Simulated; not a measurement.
## Two runs on MoTe2

System: MoTe2 (slab, 6 atoms in the cell).
Method of run 1: DFT PBE+D3(BJ), scalar-relativistic, plane waves, PAW, PAW set soft_1, no spin polarisation.

Text and figures count atoms from 1; the logs count them from 0 in places.

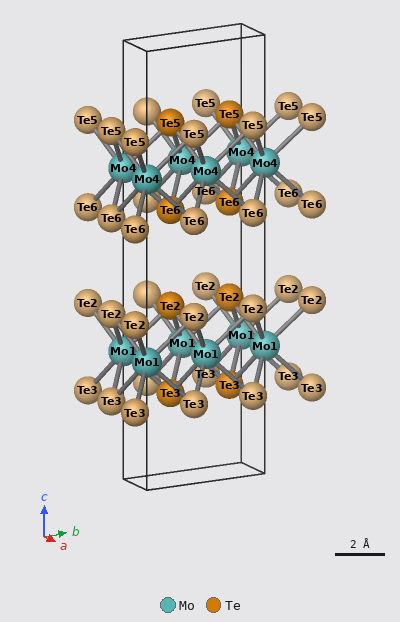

**Figure 1.** The structure as given in the input (ball-and-stick view of the 1 × 2 repeat of the cell, with the vacuum cut short, seen slightly off an axis; neighbours outside the cell are drawn fainter; atoms are numbered from 1 in the order of the input). An atom can appear more than once, as a periodic image. Near neighbours in the periodic cell (some may lie outside the picture): Mo has 6 Te at 2.72 Å; Te has 3 Mo at 2.72 Å.

## The input, run 1
```yaml
crystal:
  lattice:
    - [3.5045966527, 0.0, 0.0]
    - [-1.7522983263, 3.0350697312, 0.0]
    - [0.0, 0.0, 24.7664286208]
  atoms:
    - { symbol: Mo, position: [0.0, 0.0, 0.2550471548] }
    - { symbol: Te, position: [0.3333333333, 0.6666666667, 0.3283967356] }
    - { symbol: Te, position: [0.3333333333, 0.6666666667, 0.1816975741] }
    - { symbol: Mo, position: [0.0, 0.0, 0.5624477263] }
    - { symbol: Te, position: [0.3333333333, 0.6666666667, 0.635797307] }
    - { symbol: Te, position: [0.3333333333, 0.6666666667, 0.4890981456] }
basis:
  ecutwfc: 420
kpoints:
  mp_grid: { grid: [9, 9, 1] }
hamiltonian:
  xc: pbe
  pseudopotentials: { kind: paw, paw: { folder: soft_1 } }
  dispersion: d3bj
scf:
  occupations: { method: gaussian, width: 0.05 }
output:
  forces: true
  eigenvalues: true
efield:
  axis: 3
  dipole_correction: true
  ramp_width: 0.04
```

Command:
```bash
dft run input.yaml --threads 2 --pin off --max-ram 6144MiB --backend cpu --events-out ev --progress --plain --runs-dir out
```

Hardware: 2 threads of Arm Neoverse V1, 24 GiB of memory available, shared host.

## Output, shortened to warnings, some set-up lines, iterations and results (run 1)
```
Basis set: ecut = 420 eV, 5141 PW (Γ), exchange–correlation on 48×48×360 points (8 copies of the dense FFT grid, shifted against one another)
Symmetry: 6 space group operations
k-points: 12 of 81 (time reversal used)
Initial density: superposition of atomic densities (neutral atoms: chi_scale 0, normalization atom)
[...]
SCF iter   1: F=—  HF=-37837.802586 eV  |F-HF|=—  |Δ(HF+E_count)|=         —  Δρ=3.69e-2  dr2=4.86e0  ethr=3.10e-3  p=0.000 e·Å  D=3.05e-8 V/Å  ΔV_dip=-0.00 eV  …
SCF iter   2: F=—  HF=-37836.909239 eV  |F-HF|=—  |Δ(HF+E_count)|=   8.93e-1  Δρ=1.64e-2  dr2=2.93e0  ethr=3.10e-3  p=0.000 e·Å  D=4.18e-5 V/Å  ΔV_dip=-0.00 eV  …
SCF iter   3: F=—  HF=-37836.614439 eV  |F-HF|=—  |Δ(HF+E_count)|=   2.95e-1  Δρ=1.20e-2  dr2=4.63e-1  ethr=3.10e-3  p=0.000 e·Å  D=5.60e-5 V/Å  ΔV_dip=-0.00 eV  …
SCF iter   4: F=—  HF=-37836.539303 eV  |F-HF|=—  |Δ(HF+E_count)|=   7.51e-2  Δρ=5.21e-3  dr2=9.14e-2  ethr=5.04e-4  p=-0.000 e·Å  D=-5.95e-6 V/Å  ΔV_dip=0.00 eV  …
SCF iter   5: F=—  HF=-37836.522405 eV  |F-HF|=—  |Δ(HF+E_count)|=   1.69e-2  Δρ=1.03e-3  dr2=4.70e-3  ethr=9.93e-5  p=0.000 e·Å  D=5.28e-5 V/Å  ΔV_dip=-0.00 eV  …
SCF iter   6: F=—  HF=-37836.522737 eV  |F-HF|=—  |Δ(HF+E_count)|=   3.33e-4  Δρ=4.65e-4  dr2=6.36e-3  ethr=5.11e-6  p=-0.000 e·Å  D=-1.85e-4 V/Å  ΔV_dip=0.00 eV  …
SCF iter   7: F=—  HF=-37836.522383 eV  |F-HF|=—  |Δ(HF+E_count)|=   3.55e-4  Δρ=2.09e-4  dr2=2.35e-4  ethr=5.11e-6  p=-0.000 e·Å  D=-3.30e-6 V/Å  ΔV_dip=0.00 eV  …
SCF iter   8: F=—  HF=-37836.522356 eV  |F-HF|=—  |Δ(HF+E_count)|=   2.65e-5  Δρ=4.66e-5  dr2=1.21e-5  ethr=2.55e-7  p=-0.000 e·Å  D=-1.19e-5 V/Å  ΔV_dip=0.00 eV  …
SCF iter   9: F=—  HF=-37836.522408 eV  |F-HF|=—  |Δ(HF+E_count)|=   5.14e-5  Δρ=3.00e-5  dr2=5.96e-6  ethr=1.32e-8  p=0.000 e·Å  D=1.38e-5 V/Å  ΔV_dip=-0.00 eV  …
SCF iter  10: F=—  HF=-37836.522408 eV  |F-HF|=—  |Δ(HF+E_count)|=   1.13e-8  Δρ=2.10e-5  dr2=3.52e-6  ethr=6.48e-9  p=-0.000 e·Å  D=-7.06e-6 V/Å  ΔV_dip=0.00 eV  …
SCF iter  11: F=—  HF=-37836.522408 eV  |F-HF|=—  |Δ(HF+E_count)|=   2.16e-7  Δρ=6.88e-6  dr2=3.48e-7  ethr=3.82e-9  p=-0.000 e·Å  D=-6.73e-6 V/Å  ΔV_dip=0.00 eV  …
SCF iter  12: F=—  HF=-37836.522408 eV  |F-HF|=—  |Δ(HF+E_count)|=   4.05e-8  Δρ=3.59e-6  dr2=1.25e-7  ethr=1.09e-10  p=0.000 e·Å  D=1.42e-5 V/Å  ΔV_dip=-0.00 eV  …
SCF iter  13: F=-37836.522408 eV  HF=-37836.522408 eV  |F-HF|=2.66e-9  |Δ(HF+E_count)|=   7.15e-9  Δρ=8.32e-7  dr2=4.93e-9  ethr=1.09e-10  p=-0.000 e·Å  D=-3.10e-6 V/Å  …
SCF 1 converged in 13 iterations: F = -37836.522408 eV  dr2 = 4.93e-9
SCF converged after 13 iterations
Free energy (F): -37836.522408 eV
Harris-Foulkes:  -37836.522408 eV  (|F-HF|=2.66e-9)
Internal energy: -37836.522408 eV  (E = F + TS)
E sigma→0 (E₀):  -37836.522408 eV
Fermi energy:    5.518452 eV
Dipole field:    D = 0.000043 V/Å  (p = 0.000063 e·Å, saw-weighted, corrected)
Work function:   Φ+ = 4.2384 eV   Φ− = 4.2395 eV
Levels:          The Fermi level and band energies are counted from a zero that moves with the ramp; work functions are not
--- Per-component energies (eV) ---
  E_band       = -1822.330381
  E_kinetic    = 1536.079638
  E_local      = -63189.622493  (includes V_loc(G=0)·N_el)
  E_nonlocal   = 565.229291
  E_hartree    = 31011.133158
  E_xc         = -842.143714
  E_vxc        = -847.081514  (∫ρ·V_xc dr)
  E_paw        = -25112.536349  (= ΣΔE_a)
  E_vpaw       = -1909.206067  (= ΣTr[D̂ρ^β])
  E_aug_tail   = 0.000464  (compensation charges beyond the density's cutoff)
  E_efield     = 0.000000  (sawtooth field / dipole correction)
  E_vefield    = 0.000000  (∫n·V_field dr)
  E_ewald      = 18198.028666
  E_disp       = -2.691068  (pairwise vdW)
  E_smearing   = -0.000000  (= −TS)
  E_closure    = 0.000000  (closes the sum)
  Σ components = -37836.522408   (vs F -37836.522408, Δ=0.00e0)
--- Forces (eV/Å), atoms counted from 1 ---
  atom   1  Mo     0.00000000     0.00000000    -0.00740686
  atom   2  Te    -0.00000000    -0.00000000    -0.01031357
  atom   3  Te    -0.00000000    -0.00000000     0.00837130
  atom   4  Mo     0.00000000     0.00000000     0.00737564
  atom   5  Te    -0.00000000    -0.00000000    -0.00836906
  atom   6  Te    -0.00000000    -0.00000000     0.01033599
  max |Σ_I F_I| component: 6.57e-6 eV/Å
```

The input of run 2 differs as follows (lines with − go, lines with + come):
```diff
-    - { symbol: Mo, position: [0.0, 0.0, 0.5624477263] }
-    - { symbol: Te, position: [0.3333333333, 0.6666666667, 0.635797307] }
-    - { symbol: Te, position: [0.3333333333, 0.6666666667, 0.4890981456] }
+    - { symbol: Mo, position: [0.0, 0.3333333333, 0.5624477263] }
+    - { symbol: Te, position: [0.3333333333, 1.0, 0.635797307] }
+    - { symbol: Te, position: [0.3333333333, 1.0, 0.4890981456] }
```

Predict how the results change.

With the same functional and potentials, run 2 lies 6.5 meV per atom lower. The largest force goes from 0.010 to 0.086 eV/Å. The SCF takes 12 iterations against 13. The irreducible k-points go from 12 to 41. On the same kind of shared host run 2 took about 3.1 times as long.

## Output, shortened to warnings, some set-up lines, iterations and results (run 2)
```
Basis set: ecut = 420 eV, 5141 PW (Γ), exchange–correlation on 48×48×360 points (8 copies of the dense FFT grid, shifted against one another)
Symmetry: 1 space group operations
k-points: 41 of 81 (time reversal used)
Initial density: superposition of atomic densities (neutral atoms: chi_scale 0, normalization atom)
[...]
SCF iter   1: F=—  HF=-37837.836642 eV  |F-HF|=—  |Δ(HF+E_count)|=         —  Δρ=3.69e-2  dr2=4.86e0  ethr=3.10e-3  p=0.000 e·Å  D=3.05e-8 V/Å  ΔV_dip=-0.00 eV  …
SCF iter   2: F=—  HF=-37836.947556 eV  |F-HF|=—  |Δ(HF+E_count)|=   8.89e-1  Δρ=1.64e-2  dr2=2.94e0  ethr=3.10e-3  p=0.000 e·Å  D=1.99e-5 V/Å  ΔV_dip=-0.00 eV  …
SCF iter   3: F=—  HF=-37836.652592 eV  |F-HF|=—  |Δ(HF+E_count)|=   2.95e-1  Δρ=1.20e-2  dr2=4.59e-1  ethr=3.10e-3  p=-0.000 e·Å  D=-2.00e-5 V/Å  ΔV_dip=0.00 eV  …
SCF iter   4: F=—  HF=-37836.577595 eV  |F-HF|=—  |Δ(HF+E_count)|=   7.50e-2  Δρ=5.11e-3  dr2=8.63e-2  ethr=4.98e-4  p=0.000 e·Å  D=9.51e-6 V/Å  ΔV_dip=-0.00 eV  …
SCF iter   5: F=—  HF=-37836.561713 eV  |F-HF|=—  |Δ(HF+E_count)|=   1.59e-2  Δρ=1.01e-3  dr2=4.45e-3  ethr=9.38e-5  p=-0.000 e·Å  D=-4.14e-5 V/Å  ΔV_dip=0.00 eV  …
SCF iter   6: F=—  HF=-37836.561924 eV  |F-HF|=—  |Δ(HF+E_count)|=   2.11e-4  Δρ=4.44e-4  dr2=6.42e-3  ethr=4.83e-6  p=0.000 e·Å  D=1.23e-4 V/Å  ΔV_dip=-0.00 eV  …
SCF iter   7: F=—  HF=-37836.561554 eV  |F-HF|=—  |Δ(HF+E_count)|=   3.70e-4  Δρ=1.93e-4  dr2=2.18e-4  ethr=4.83e-6  p=0.000 e·Å  D=7.05e-6 V/Å  ΔV_dip=-0.00 eV  …
SCF iter   8: F=—  HF=-37836.561521 eV  |F-HF|=—  |Δ(HF+E_count)|=   3.30e-5  Δρ=4.34e-5  dr2=1.17e-5  ethr=2.37e-7  p=0.000 e·Å  D=1.06e-5 V/Å  ΔV_dip=-0.00 eV  …
SCF iter   9: F=—  HF=-37836.561567 eV  |F-HF|=—  |Δ(HF+E_count)|=   4.57e-5  Δρ=2.30e-5  dr2=3.06e-6  ethr=1.28e-8  p=-0.000 e·Å  D=-1.72e-5 V/Å  ΔV_dip=0.00 eV  …
SCF iter  10: F=—  HF=-37836.561567 eV  |F-HF|=—  |Δ(HF+E_count)|=   1.97e-7  Δρ=2.12e-5  dr2=3.76e-6  ethr=3.33e-9  p=0.000 e·Å  D=1.84e-5 V/Å  ΔV_dip=-0.00 eV  …
SCF iter  11: F=—  HF=-37836.561567 eV  |F-HF|=—  |Δ(HF+E_count)|=   3.30e-7  Δρ=6.35e-6  dr2=3.06e-7  ethr=3.33e-9  p=0.000 e·Å  D=8.40e-6 V/Å  ΔV_dip=-0.00 eV  …
SCF iter  12: F=-37836.561567 eV  HF=-37836.561567 eV  |F-HF|=9.61e-8  |Δ(HF+E_count)|=   1.27e-8  Δρ=3.20e-6  dr2=9.16e-8  ethr=1.09e-10  p=-0.000 e·Å  D=-1.04e-5 V/Å  …
SCF 1 converged in 12 iterations: F = -37836.561567 eV  dr2 = 9.16e-8
SCF converged after 12 iterations
Free energy (F): -37836.561567 eV
Harris-Foulkes:  -37836.561567 eV  (|F-HF|=9.61e-8)
Internal energy: -37836.561567 eV  (E = F + TS)
E sigma→0 (E₀):  -37836.561567 eV
Fermi energy:    5.512809 eV
Dipole field:    D = 0.000147 V/Å  (p = 0.000213 e·Å, saw-weighted, corrected)
Work function:   Φ+ = 4.2361 eV   Φ− = 4.2397 eV
Levels:          The Fermi level and band energies are counted from a zero that moves with the ramp; work functions are not
--- Per-component energies (eV) ---
  E_band       = -1822.852478
  E_kinetic    = 1535.852026
  E_local      = -63185.724112  (includes V_loc(G=0)·N_el)
  E_nonlocal   = 565.193886
  E_hartree    = 31009.022980
  E_xc         = -842.042319
  E_vxc        = -846.953387  (∫ρ·V_xc dr)
  E_paw        = -25112.561943  (= ΣΔE_a)
  E_vpaw       = -1909.245164  (= ΣTr[D̂ρ^β])
  E_aug_tail   = 0.000466  (compensation charges beyond the density's cutoff)
  E_efield     = 0.000000  (sawtooth field / dipole correction)
  E_vefield    = 0.000000  (∫n·V_field dr)
  E_ewald      = 18196.389978
  E_disp       = -2.692528  (pairwise vdW)
  E_smearing   = -0.000000  (= −TS)
  E_closure    = 0.000000  (closes the sum)
  Σ components = -37836.561567   (vs F -37836.561567, Δ=0.00e0)
--- Forces (eV/Å), atoms counted from 1 ---
  atom   1  Mo     0.00461675    -0.00882903     0.01354981
  atom   2  Te     0.01638029    -0.02561021     0.08062063
  atom   3  Te    -0.00132421     0.00036580     0.00935932
  atom   4  Mo    -0.00533739     0.00841206    -0.01366686
  atom   5  Te    -0.00034534    -0.00132961    -0.00925899
  atom   6  Te    -0.01398919     0.02699184    -0.08063970
  max |Σ_I F_I| component: 3.58e-5 eV/Å
```

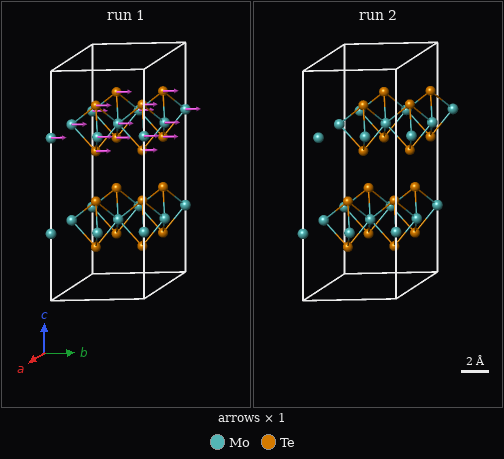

**Figure 2.** The two input geometries at one scale (ball-and-stick view of the 2 × 2 repeat of the cell, with the vacuum cut short, seen slightly off an axis). The pink arrows on the first give the shifts of the atoms relative to the cell, at true length. The largest moves, 1.17 Å, are those of Mo and Te atoms. By element the largest moves are Te 1.17 Å, Mo 1.17 Å. The cell doesn't change.

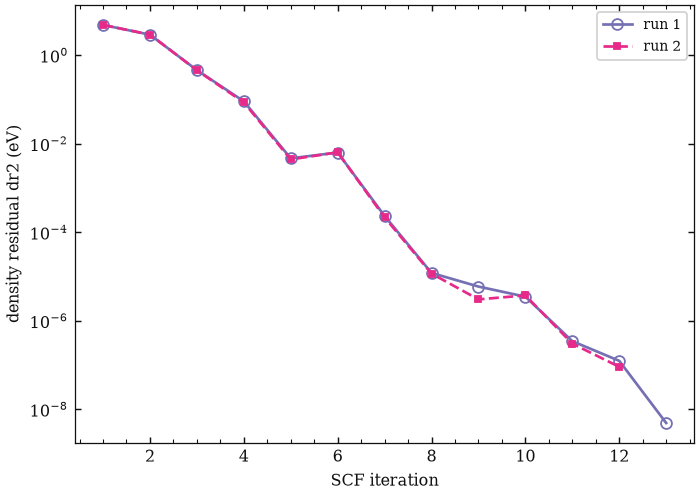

**Figure 3.** Convergence of the two runs: density residual dr2 against the SCF iteration. Run 1 takes 13 iterations in all, and run 2 takes 12.

## The two runs side by side

```csv
quantity,run 1,run 2
outcome,converged,converged
free energy per atom (eV),−6306.0871,−6306.0936
gap on the mesh (eV),1.14,1.16
work function (eV),4.24,4.24
largest force (eV/Å),0.010,0.086
SCF iterations,13,12
irreducible k-points,12,41
plane waves at Γ,5141,5141
wall time (shared host),13 s,41 s
```
